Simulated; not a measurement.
# States layer by layer in honeycomb AlP under honeycomb AsSb

The density of states of honeycomb AlP under honeycomb AsSb, projected onto the atoms of each layer (PBEsol-D3(BJ), 12 × 12 k-points in the plane). Symbols along the top name the layers, the dashed line is the valence edge. The brightest or darkest 1 % of values share one colour.

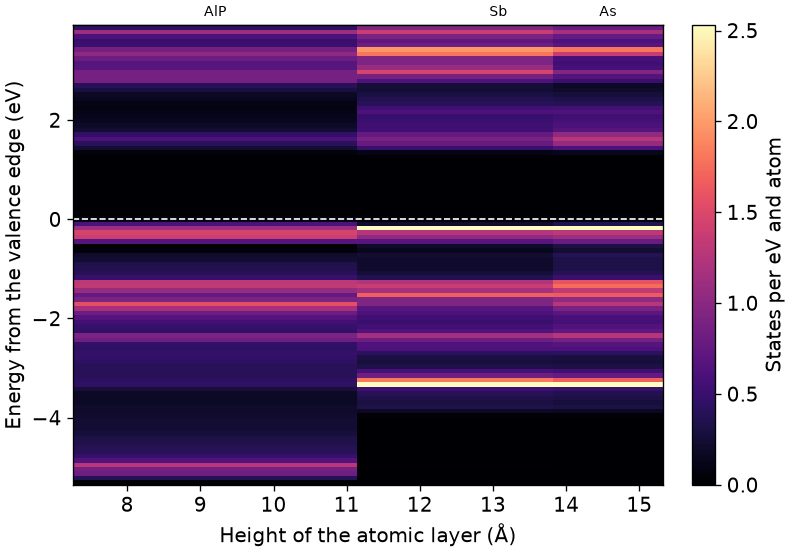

On this mesh of k-points the gap is 1.25 eV, and no layer has states in it. In the top 1 eV of the valence band the As layer at 14.6 Å has the most states per atom (0.73 per eV), in the lowest 1 eV of the conduction band the As layer at 14.6 Å (0.65). Only some of the empty bands were computed, so the map stops below the last of them and may lack states near its top. Spin–orbit coupling is left out. Both sheets share one cell in the plane, so at least one of them is strained.

The run (SCF, bands and DOS, PBEsol-D3(BJ), AlSbAsP, 4 atoms, k-mesh 12×12×1, cutoff 420 eV) took 28 s on 2 threads of Arm Neoverse V2, shared host.
